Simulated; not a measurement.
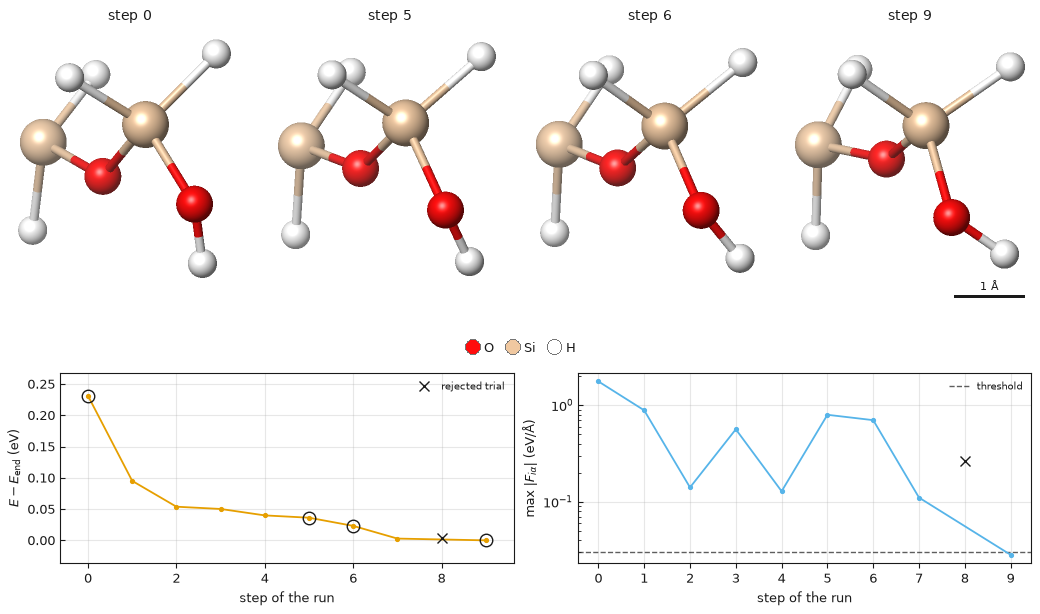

Frames of a relaxation of Si2H5O2 (multiplicity 2) (coarse preliminary run), marked on the history of the run. The picture is a ball-and-stick view, seen from a free direction.

The start comes from a force field.

Level of theory: UKS PBE-D4/def2-SVP.

Input file:
```yaml
crystal:
  periodic: [false, false, false]
  atoms:
    - {symbol: O, position_ang: [-1.788000, 1.143000, 0.912800]}
    - {symbol: Si, position_ang: [-0.378000, 1.067200, 0.137100]}
    - {symbol: O, position_ang: [-0.105400, -0.522400, -0.181500]}
    - {symbol: Si, position_ang: [1.145400, -1.436200, -0.934000]}
    - {symbol: H, position_ang: [-2.177600, 0.335900, 1.211400]}
    - {symbol: H, position_ang: [0.679400, 1.641600, 1.012000]}
    - {symbol: H, position_ang: [-0.395000, 1.821900, -1.132600]}
    - {symbol: H, position_ang: [2.416700, -1.239400, -0.263000]}
    - {symbol: H, position_ang: [0.691100, -2.857800, -0.779300]}
basis:
  gaussian: {orbitals: def2-SVP}
magnetization: {spin_polarized: true, initial_magnetization: 1}
hamiltonian: {xc: pbe, dispersion: d4}
relax: {f_tol: 0.03, max_steps: 200}
```

Run as
```bash
dft run in.yaml --threads 2 --pin off --events-out ev --progress --plain --max-ram 32768MiB --backend cpu
```

### What happens along the run?

The atom that moves furthest after the best rigid fit is O1 (0.39 Å). By element the largest moves are O 0.39 Å, H 0.39 Å, Si 0.11 Å. Some distances before and after: Si4–H8 1.451 → 1.515 Å, O1–Si2 1.611 → 1.669 Å, O3–Si4 1.722 → 1.673 Å, O1–H5 0.945 → 0.973 Å. Among the angles between lasting bonds that change: Si2–O3–Si4 135.9° → 151.7°, O1–Si2–H7 112.3° → 105.4°, O3–Si2–H6 111.7° → 106.9°. Among other motions, groups turn about O1–Si2 by about 60°, Si2–O3 by about 30°. Over 8 accepted moves (9 points after the start) the energy falls by 0.231 eV. The largest force component goes from 1.8 to 0.028 eV/Å. The line search rejected the trial step at point 8 of the run, counted from 0. The run took roughly 40 core-seconds on a shared host. From step 0 to 5: O1 moves most (0.18 Å), energy −0.195 eV. From step 5 to 6: H5 moves most (0.20 Å), energy −0.013 eV. From step 6 to 9: H atoms move most (0.20 Å), energy −0.023 eV.
